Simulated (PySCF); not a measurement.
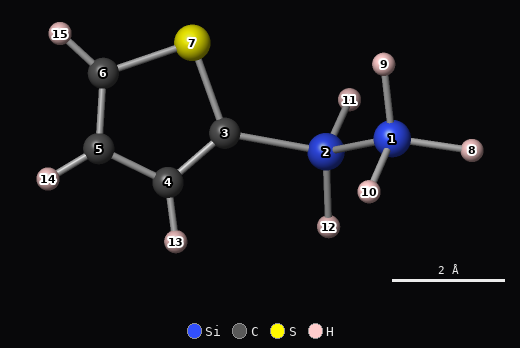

**Figure 1.** The structure (ball-and-stick view, seen at a tilt; atoms are numbered from 1 in the order of the input). Bond lengths as drawn: C–C 1.36 to 1.41 Å, C–H 1.07 to 1.08 Å, C–S 1.72 to 1.74 Å, C–Si 1.88 Å, H–Si 1.46 to 1.47 Å and Si–Si 2.31 Å.

# Spin–spin coupling calculation, with input and output: C₄H₈SSi₂

C₄H₈SSi₂, SMILES [SiH3][SiH2]c1cccs1, computed with PBE0/6-31G* indirect spin-spin coupling, non-relativistic, gas phase (PySCF 2.14.0).

The geometry comes from this level: GFN2-xTB. It belongs to a series of runs on one base structure; here: PBE0/6-31G*; damp 0.2. Figures and captions count atoms from 1; the log counts them from 0 in places.

## Input
```
{"job": {"kind": "j", "xc": "PBE0", "basis": "6-31G*", "scf": {"damp": 0.2}}, "charge": 0, "multiplicity": 1}
Si     2.644995    -0.512169     1.101047
Si     1.368040     0.934998    -0.175581
C     -0.441104     0.443964    -0.091773
C     -1.185752    -0.265718    -0.986612
C     -2.512149    -0.503387    -0.567291
C     -2.768666     0.025037     0.656161
S     -1.393034     0.820762     1.310590
H      4.059144    -0.129851     1.087695
H      2.219036    -0.535607     2.502881
H      2.580393    -1.895589     0.619829
H      1.441275     2.330635     0.278442
H      1.693814     0.937142    -1.609156
H     -0.790470    -0.602790    -1.928936
H     -3.238638    -1.041909    -1.149974
H     -3.681297     0.002471     1.218525
```

The first line tells a small driver script what to run in PySCF; the rest is the geometry in Å.

Hardware: 1 CPU thread, shared host.

Command:
```bash
OMP_NUM_THREADS=1 python <driver script> task.json out
```

## The program's output
```
damping 0.20 in the first 6 cycles
final grid: 123408 points
cycle   1  E = -1133.7329305313  dE =  8.975e-01  |g| = 3.307e-01  |ddm| = 3.818e+00
cycle   2  E = -1133.7372685099  dE = -4.338e-03  |g| = 3.024e-01  |ddm| = 7.024e-01
cycle   3  E = -1133.7273306857  dE =  9.938e-03  |g| = 3.535e-01  |ddm| = 8.114e-01
cycle   4  E = -1133.7085672495  dE =  1.876e-02  |g| = 4.286e-01  |ddm| = 9.873e-01
cycle   5  E = -1133.6749942455  dE =  3.357e-02  |g| = 5.462e-01  |ddm| = 1.222e+00
cycle   6  E = -1133.4547514269  dE =  2.202e-01  |g| = 1.003e+00  |ddm| = 1.956e+00
cycle   7  E = -1132.4907852102  dE =  9.640e-01  |g| = 2.075e+00  |ddm| = 3.632e+00
cycle   8  E = -1133.7600878798  dE = -1.269e+00  |g| = 1.244e-01  |ddm| = 2.456e+00
cycle   9  E = -1133.7596216909  dE =  4.662e-04  |g| = 1.309e-01  |ddm| = 2.727e-01
cycle  10  E = -1133.7643663271  dE = -4.745e-03  |g| = 2.431e-02  |ddm| = 1.539e-01
cycle  11  E = -1133.7645242164  dE = -1.579e-04  |g| = 5.649e-03  |ddm| = 2.770e-02
cycle  12  E = -1133.7645319140  dE = -7.698e-06  |g| = 1.707e-03  |ddm| = 6.237e-03
cycle  13  E = -1133.7645327420  dE = -8.280e-07  |g| = 4.681e-04  |ddm| = 2.481e-03
cycle  14  E = -1133.7645328038  dE = -6.184e-08  |g| = 1.128e-04  |ddm| = 6.488e-04
cycle  15  E = -1133.7645328069  dE = -3.073e-09  |g| = 3.539e-05  |ddm| = 1.391e-04
cycle  16  E = -1133.7645328073  dE = -4.125e-10  |g| = 9.211e-06  |ddm| = 6.327e-05
converged SCF energy = -1133.7645328073

Indirect spin-spin couplings (Hz)
  i      j    bonds     total        FC       PSO       DSO        SD
  0 Si   1 Si   1     81.591    80.303    -1.308     0.037     2.559
  0 Si   2 C    2     -0.456    -0.723     0.090    -0.020     0.196
  0 Si   3 C    3     -2.446    -2.303    -0.030     0.010    -0.123
  0 Si   4 C    4      0.906     0.855    -0.024     0.024     0.052
  0 Si   5 C    4     -1.706    -1.602    -0.014     0.028    -0.117
  0 Si   6 S    3     -0.107    -0.086     0.003    -0.000    -0.024
  0 Si   7 H    1   -164.449  -164.502     0.696    -0.188    -0.454
  0 Si   8 H    1   -174.713  -174.798     0.752    -0.204    -0.463
  0 Si   9 H    1   -173.637  -173.725     0.744    -0.198    -0.459
  0 Si  10 H    2     -8.145    -8.196    -0.031     0.142    -0.061
  0 Si  11 H    2     -6.585    -6.646    -0.033     0.154    -0.061
  0 Si  12 H    4      0.853     0.834    -0.045     0.045     0.019
  0 Si  13 H    5     -0.260    -0.314    -0.084     0.123     0.015
  0 Si  14 H    5      0.899     0.820    -0.075     0.136     0.017
  1 Si   2 C    1    -62.733   -62.769     1.211    -0.147    -1.029
  1 Si   3 C    2     -1.497    -1.481     0.023    -0.001    -0.038
  1 Si   4 C    3     -4.710    -4.632    -0.062     0.042    -0.058
  1 Si   5 C    3     -1.547    -1.431    -0.084     0.051    -0.083
  1 Si   6 S    2     -4.879    -4.948     0.028    -0.002     0.042
  1 Si   7 H    2     -4.159    -4.155    -0.047     0.115    -0.072
  1 Si   8 H    2     -2.675    -2.733     0.004     0.114    -0.059
  1 Si   9 H    2     -2.472    -2.537     0.005     0.120    -0.060
  1 Si  10 H    1   -174.258  -174.406     0.925    -0.319    -0.458
  1 Si  11 H    1   -174.243  -174.364     0.879    -0.311    -0.447
  1 Si  12 H    3     -3.675    -3.717     0.052    -0.030     0.020
  1 Si  13 H    4     -0.163    -0.216    -0.123     0.203    -0.028
  1 Si  14 H    4     -1.498    -1.597    -0.122     0.244    -0.023
  2 C    3 C    1     77.363    83.550    -6.487     0.300         -
  2 C    4 C    2     -2.013    -2.037    -0.005     0.029         -
  2 C    5 C    2      6.817     7.898    -1.115     0.034         -
  2 C    6 S    1    -13.284    -8.167    -5.175     0.058         -
  2 C    7 H    3      6.081     6.319     0.004    -0.242         -
  2 C    8 H    3     -0.330    -0.366    -0.051     0.087         -
  2 C    9 H    3     -0.353    -0.398    -0.040     0.085         -
  2 C   10 H    2     -1.490    -1.412    -0.140     0.061         -
  2 C   11 H    2      1.140     1.211    -0.142     0.071         -
  2 C   12 H    2      6.584     7.686    -0.913    -0.190         -
  2 C   13 H    3      8.319     8.514     0.260    -0.456         -
  2 C   14 H    3      1.467     1.953     0.013    -0.499         -
  3 C    4 C    1     78.189    82.136    -4.209     0.261         -
  3 C    5 C    2     -0.582    -0.579    -0.020     0.016         -
  3 C    6 S    2     -0.043     0.381    -0.422    -0.002         -
  3 C    7 H    4      0.438     0.598     0.050    -0.210         -
  3 C    8 H    4     -0.189    -0.132     0.050    -0.107         -
  3 C   10 H    3      4.457     4.649     0.079    -0.271         -
  3 C   11 H    3      1.597     1.629    -0.168     0.135         -
  3 C   12 H    1    163.850   162.769     0.011     1.071         -
  3 C   13 H    2      2.051     2.887    -0.529    -0.307         -
  3 C   14 H    3      9.417     9.732     0.209    -0.524         -
  4 C    5 C    1     84.856    91.068    -6.462     0.251         -
  4 C    6 S    2      0.848     1.186    -0.333    -0.005         -
  4 C   10 H    4     -0.491    -0.332     0.090    -0.250         -
  4 C   11 H    4     -0.577    -0.511     0.096    -0.162         -
  4 C   12 H    2      2.666     3.477    -0.518    -0.294         -
  4 C   13 H    1    163.356   162.255     0.109     0.992         -
  4 C   14 H    2      0.153     1.362    -0.773    -0.435         -
  5 C    6 S    1    -10.197    -4.776    -5.468     0.047         -
  5 C    7 H    5      0.240     0.398     0.064    -0.221         -
  5 C    9 H    5     -0.163    -0.111     0.039    -0.092         -
  5 C   10 H    4      0.812     0.989     0.073    -0.250         -
  5 C   11 H    4      0.947     1.123     0.075    -0.251         -
  5 C   12 H    3      8.903     9.154     0.256    -0.506         -
  5 C   13 H    2      4.215     5.410    -0.830    -0.366         -
  5 C   14 H    1    181.716   180.901    -0.226     1.041         -
  6 S    8 H    4      0.176     0.120     0.015     0.042         -
  6 S   10 H    3      0.537     0.515    -0.007     0.028         -
  6 S   11 H    3      3.726     3.859    -0.042    -0.090         -
  6 S   12 H    3      2.087     2.296    -0.067    -0.141         -
  6 S   13 H    3      1.929     2.113    -0.037    -0.146         -
  6 S   14 H    2      7.681     8.823    -1.066    -0.076         -
  7 H    8 H    2     -7.274    -5.730     0.273    -1.817         -
  7 H    9 H    2     -7.312    -5.786     0.271    -1.796         -
  7 H   10 H    3     -1.623    -1.290     0.034    -0.366         -
  7 H   11 H    3     -1.574    -1.149     0.051    -0.476         -
  7 H   12 H    5     -0.700    -0.186     0.152    -0.665         -
  7 H   13 H    6     -0.299     0.171     0.303    -0.773         -
  7 H   14 H    6     -0.681    -0.152     0.295    -0.823         -
  8 H    9 H    2     -7.174    -5.677     0.234    -1.730         -
  8 H   10 H    3     -1.265    -0.922     0.039    -0.382         -
  8 H   11 H    3     10.173    11.659     0.339    -1.826         -
  8 H   12 H    5     -0.415     0.024     0.245    -0.685         -
  8 H   13 H    6     -0.306    -0.007     0.313    -0.612         -
  8 H   14 H    6     -0.206     0.009     0.212    -0.427         -
  9 H   10 H    3     10.234    11.714     0.345    -1.825         -
  9 H   11 H    3     -1.056    -0.714     0.028    -0.370         -
  9 H   12 H    5      0.230     0.041    -0.126     0.315         -
  9 H   14 H    6     -0.240     0.052     0.267    -0.560         -
 10 H   11 H    2     -5.300    -3.918     0.124    -1.506         -
 10 H   12 H    4     -1.299    -0.514     0.364    -1.148         -
 10 H   14 H    5     -1.079    -0.522     0.446    -1.003         -
 11 H   12 H    4      0.501    -0.212    -0.571     1.284         -
 11 H   13 H    5     -0.222     0.029     0.418    -0.669         -
 11 H   14 H    5      0.221     0.829     0.519    -1.127         -
 12 H   13 H    3      3.566     3.877     0.277    -0.588         -
 12 H   14 H    4     -0.347     0.508     1.165    -2.020         -
 13 H   14 H    3      5.026     5.572     0.311    -0.858         -
```

## Summary

- outcome: converged
- total energy: −1133.764533 hartree
- HOMO: −6.66 eV
- LUMO: −0.50 eV
- dipole moment: 0.99 D
- wall time: 33 s
- peak memory: 0.77 GiB

## Notes

Settings chosen away from the usual ones: PBE0/6-31G*; damp 0.2.

Hardware: one thread of Arm Neoverse V2. The machine was shared with other jobs.
